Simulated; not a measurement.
**Single-point calculation of HfRu**

- system: HfRu (Pm-3m, 2 atoms in the cell)
- method: DFT PBE, scalar-relativistic, plane waves, PAW, no spin polarisation

It belongs to a series of runs on one base structure; here: volume 17.168 Å³/atom. Figures and captions count atoms from 1; the log counts them from 0 in places.

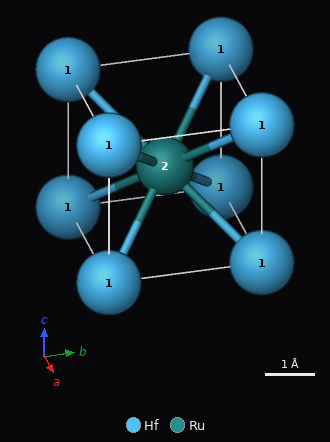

Fig. 1: The input geometry (ball-and-stick view of the cell of the calculation, seen at an oblique angle; atoms are numbered from 1 in the order of the input).

The input
```yaml
crystal:
  lattice:
    - [3.2502721468, 0.0, 0.0]
    - [0.0, 3.2502721468, 0.0]
    - [0.0, 0.0, 3.2502721468]
  atoms:
    - { symbol: Hf, position: [0.0, 0.0, 0.0] }
    - { symbol: Ru, position: [0.5, 0.5, 0.5] }
basis:
  ecutwfc: 420
  ecutrho_ratio: 4
kpoints:
  mp_grid: { grid: [10, 10, 10] }
hamiltonian:
  xc: pbe
scf:
  occupations: { method: gaussian, width: 0.05 }
output:
  forces: true
  stress: true
  eigenvalues: true
```

Machine: 8 threads of Intel Xeon @ 2.50GHz (Skylake/Cascade Lake), 189 GiB of memory available, shared host.

Launch command:
```bash
dft run input.yaml --threads 8 --pin off --max-ram 15360MiB --backend cpu --events-out ev --progress --plain --runs-dir out
```

The program's output
```
Engine: dft, x86_64-unknown-linux-gnu
Pseudopotentials: kind: paw
Pseudopotential: Hf, paw, valence charge 26, recommended cutoff 420 eV (normal), Hf.paw
Pseudopotential: Ru, paw, valence charge 16, recommended cutoff 420 eV (normal), Ru.paw
Functional definition: PBE
  parameter kappa = 0.804
  parameter beta = 0.06672455060314922
  exchange = pbe_x(kappa = kappa, mu = beta*pi^2/3)
  correlation = pbe_c(beta = beta)
Crystal: 2 atoms, lattice volume = 34.337 Å³
Basis set: ecut = 420 eV, 691 PW (Γ), exchange–correlation on 48×48×48 points (8 copies of the dense FFT grid, shifted against one another)
Bands: 26, of which v1, the nominal top of the filled ones, is band 21 counted from 1 (20 counted from 0)
Symmetry: 48 space group operations
Space group: Pm-3m (ITA 221), of the structure as read, at distance tolerance 3.3e-5 Å
k-points: 56 of 1000
Non-local potential: Hf, projectors of the file, l = 0: 3, l = 1: 2, l = 2: 2, l = 3: 3
Non-local potential: Ru, projectors of the file, l = 0: 3, l = 1: 2, l = 2: 2, l = 3: 1
PAW form: soft (Blöchl's): semilocal exchange-correlation on the pseudo side does not see the compensation charge
PAW one-centre angular grid: Hf, 590 points (default); XC on 64 Gauss nodes
PAW one-centre angular grid: Ru, 590 points (default); XC on 64 Gauss nodes
Initial density: superposition of atomic densities (neutral atoms: chi_scale 0, normalization atom), corrected by the library's trained network
Initial wavefunctions: pseudopotential atomic-orbital guess
Functional: x = pbe(κ = 0.804, μ = 0.2195149727645171), c = pbe(β = 0.06672455060314922)
SCF iter   1: F=—  HF=-21601.588845 eV  |F-HF|=—  |Δ(HF+E_count)|=         —  Δρ=7.80e-3  dr2=3.90e-2  ethr=1.77e-3  ⟨swp⟩=5.7  Hψ=5829  notcnv=0
preconditioner: auto → Kerker (q_TF=auto, 2.821 Å⁻¹)  [metal: Δε(μ)=0.041 eV  Ē_g=14.904 eV  σ=0.050 eV  W_gap=0.42  n_scr=18 (ndim 8)  ℏωp=35.8 eV  f_vac=0.000  D(μ)=0.47/eV (n_scr^D=0)]
SCF iter   2: F=—  HF=-21601.585757 eV  |F-HF|=—  |Δ(HF+E_count)|=   3.09e-3  Δρ=3.91e-3  dr2=1.12e-2  ethr=9.28e-5  ⟨swp⟩=1.6  Hψ=1979  notcnv=0
preconditioner: auto → Resta (q_TF=auto, 2.821 Å⁻¹)  ε∞=6.8  [insulator: Δε(μ)=0.069 eV  Ē_g=14.893 eV  σ=0.050 eV  W_gap=0.54  n_scr=18 (ndim 8)  ℏωp=35.8 eV  f_vac=0.000  D(μ)=0.69/eV (n_scr^D=0)  ε∞_Penn≈6.8]
SCF iter   3: F=—  HF=-21601.584329 eV  |F-HF|=—  |Δ(HF+E_count)|=   1.43e-3  Δρ=6.76e-4  dr2=2.35e-4  ethr=2.66e-5  ⟨swp⟩=1.9  Hψ=1472  notcnv=0  defer=3
SCF iter   4: F=—  HF=-21601.584315 eV  |F-HF|=—  |Δ(HF+E_count)|=   1.34e-5  Δρ=4.05e-4  dr2=2.52e-5  ethr=5.61e-7  ⟨swp⟩=2.0  Hψ=2539  notcnv=0  defer=3
SCF iter   5: F=—  HF=-21601.584269 eV  |F-HF|=—  |Δ(HF+E_count)|=   4.60e-5  Δρ=1.07e-4  dr2=2.28e-6  ethr=6.01e-8  ⟨swp⟩=2.5  Hψ=2584  notcnv=0  defer=3
SCF iter   6: F=—  HF=-21601.584261 eV  |F-HF|=—  |Δ(HF+E_count)|=   8.55e-6  Δρ=2.71e-5  dr2=1.08e-7  ethr=5.44e-9  ⟨swp⟩=2.0  Hψ=2492  notcnv=0  defer=3
SCF iter   7: F=-21601.584261 eV  HF=-21601.584261 eV  |F-HF|=1.35e-9  |Δ(HF+E_count)|=   1.56e-8  Δρ=6.62e-6  dr2=6.93e-9  ethr=2.38e-10  ⟨swp⟩=6.9  Hψ=5820  notcnv=0
SCF 1 converged in 7 iterations: F = -21601.584261 eV  dr2 = 6.93e-9
  greatest PAW one-centre occupation: 0.999 electrons in one spin orbital (limit 2), on the Hf atom at site 0 (counted from 0), in its partial waves of l = 0
SCF converged after 7 iterations
Free energy (F): -21601.584261 eV
Harris-Foulkes:  -21601.584261 eV  (|F-HF|=1.35e-9)
Internal energy: -21601.583157 eV  (E = F + TS)
E sigma→0 (E₀):  -21601.583709 eV
Entropy (-TS):   -0.001104 eV (-0.552 meV/atom)
Fermi energy:    22.390160 eV
--- Per-component energies (eV) ---
  E_band       = 29.111419
  E_kinetic    = 939.913148
  E_local      = -6146.886377  (includes V_loc(G=0)·N_el)
  E_nonlocal   = -899.978581
  E_hartree    = 2722.284121
  E_xc         = -491.559548
  E_vxc        = -506.539684  (∫ρ·V_xc dr)
  E_paw        = -10389.745017  (= ΣΔE_a)
  E_vpaw       = 1198.036054  (= ΣTr[D̂ρ^β])
  E_aug_tail   = -0.000174  (compensation charges beyond the density's cutoff)
  E_ewald      = -7335.610728
  E_smearing   = -0.001104  (= −TS)
  E_closure    = 0.000000  (closes the sum)
  Σ components = -21601.584261   (vs F -21601.584261, Δ=0.00e0)
--- Forces (eV/Å), atoms counted from 1 ---
  atom   1  Hf    -0.00000000     0.00000000    -0.00000000
  atom   2  Ru     0.00000000    -0.00000000     0.00000000
  max |Σ_I F_I| component: 1.07e-28 eV/Å
--- Stress (GPa, compression-positive) ---
       -0.631711      -0.000000       0.000000
        0.000000      -0.631711      -0.000000
        0.000000      -0.000000      -0.631711
  P = ⅓ Tr σ = -0.6317 GPa (-6.317 kbar)
--- Band table (eV; the first three rows and the last of 56) ---
  k-point 0: bands = ["-50.2323", "-39.6053", "-20.2193", "-20.2193", "-20.2193", "-8.1368", "-8.1368", "-8.1368", "10.4651", "10.4651", "10.4651", "10.4765", "10.4765", "10.4765", "10.4880", "14.5759", "17.5542", "17.5542", "20.7608", "20.7608", "20.7608", "24.4392", "24.4392", "27.9353", "27.9353", "27.9353"]
  k-point 1: bands = ["-50.2318", "-39.6041", "-20.2263", "-20.2182", "-20.2182", "-8.1736", "-8.1359", "-8.1359", "10.4629", "10.4662", "10.4662", "10.4725", "10.4771", "10.4771", "10.4866", "14.7900", "17.6568", "17.7081", "20.7369", "20.7369", "20.8188", "24.2017", "24.5145", "27.1163", "27.1163", "27.8010"]
  k-point 2: bands = ["-50.2305", "-39.6009", "-20.2447", "-20.2154", "-20.2154", "-8.2689", "-8.1335", "-8.1335", "10.4572", "10.4625", "10.4673", "10.4673", "10.4804", "10.4804", "10.4828", "15.4017", "17.9556", "18.1101", "20.6838", "20.6838", "20.9789", "23.5682", "24.6384", "25.8558", "25.8558", "27.4472"]
  k-point 55: bands = ["-50.2172", "-39.5624", "-20.2814", "-20.2814", "-20.2814", "-8.4352", "-8.4352", "-8.4352", "10.4600", "10.4600", "10.4600", "10.4637", "10.4909", "10.4909", "10.4909", "19.4282", "19.4282", "19.4282", "20.5997", "20.5997", "20.5997", "22.4492", "22.4492", "28.5450", "28.5450", "29.1882"]
```

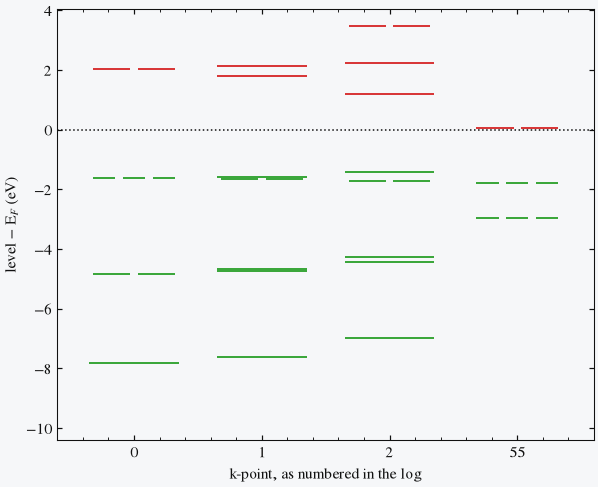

Fig. 2: Kohn–Sham levels near the Fermi level (dotted) at the few k-points that the log prints; levels within 0.02 eV of each other stand side by side. The system is metallic on the full mesh.

Key numbers

- outcome: converged
- space group (tolerance 0.01 Å): Pm-3m (221)
- electrons treated: 42
- free energy: −21601.5843 eV
- Fermi energy: 22.390 eV
- gap on the k-point mesh: none (metallic)
- pressure: −0.63 GPa
- largest force (length of the vector): under 0.001 eV/Å
- wall time: 1.7 s (CPU time 6.9 s)
- peak memory: 0.43 GiB

Remarks

Spin–orbit coupling is left out, which matters for Hf.
